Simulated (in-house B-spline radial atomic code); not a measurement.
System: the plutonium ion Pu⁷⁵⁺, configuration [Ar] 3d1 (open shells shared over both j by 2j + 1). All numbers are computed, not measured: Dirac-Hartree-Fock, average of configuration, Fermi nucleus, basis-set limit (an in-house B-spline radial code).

```
Z = 94
electrons = 19.0
configuration = [Ar] 3d1
hamiltonian = dirac
method = hf
spin_polarised = False
nucleus = fermi
rms_radius = 5.8948
mass_number = 244
atomic_mass = 244.064204401
speed_of_light = 137.035999084
```

Wanted: the large and small radial components of the 3p1/2 spinor.

The spinor has κ = 1: the large component has l = 1 and 1 radial node (r = 0.0543 bohr), the small one has l = 0. The small component carries 1.2 % of the norm; ⟨r⟩ = 0.126 bohr and the eigenvalue is −11.21 keV.

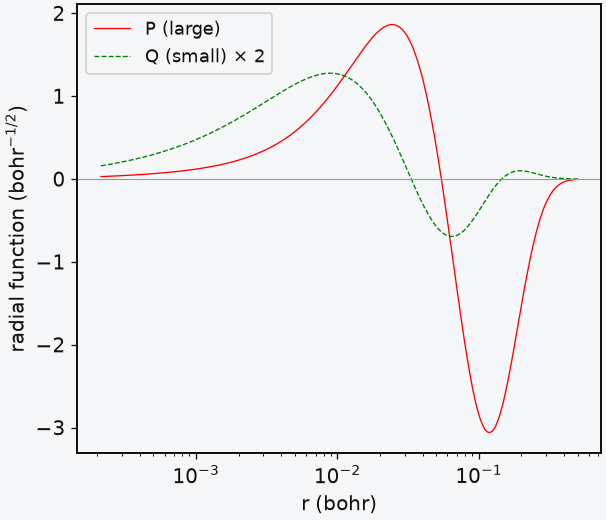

A run of the calculation behind this took 0.5 s on one thread (processor not recorded).
